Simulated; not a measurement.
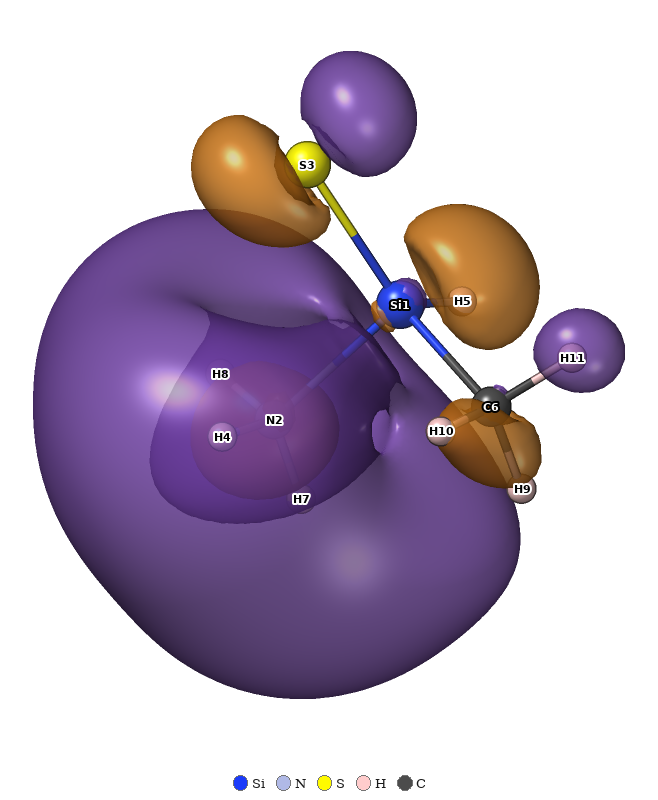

Figure 1: CH7NSSi. The LUMO at ±0.06 Å⁻³ᐟ² (orange and purple are the two phases), seen at an oblique angle.

The product side of a reaction path; geometry: PBE0-D4/def2-TZVP.

The calculation used RKS PBE0-D4/def2-TZVPP.

```xyz
11

Si   -0.6475    0.2582   -0.5345
N     1.2664    0.6757   -0.3509
S    -0.8187   -0.3178   -2.4222
H     1.7776   -0.1691   -0.5967
H    -1.1201    1.6007   -0.0697
C    -0.8326   -0.9191    0.9066
H     1.5884    1.0231    0.5495
H     1.4711    1.3613   -1.0740
H    -0.5126   -0.4809    1.8570
H    -0.2835   -1.8475    0.7303
H    -1.8885   -1.1848    1.0046
```

### Describe this orbital and give its energy.

It lies mainly on H7 (about 25 %), H4 (about 15 %), N2 (about 15 %), H8 (about 15 %) and Si1 (about 10 %). Its energy is −0.36 eV.

The PBE0-D4/def2-TZVPP run behind this (11 atoms in its input) took 1.4 s of wall time on 4 threads of Intel Xeon 6975P-C. Command: `dft run in.yaml --threads 4 --pin off --events-out ev --progress --plain --max-ram 9574MiB`. The host was shared, and the program was a development build.
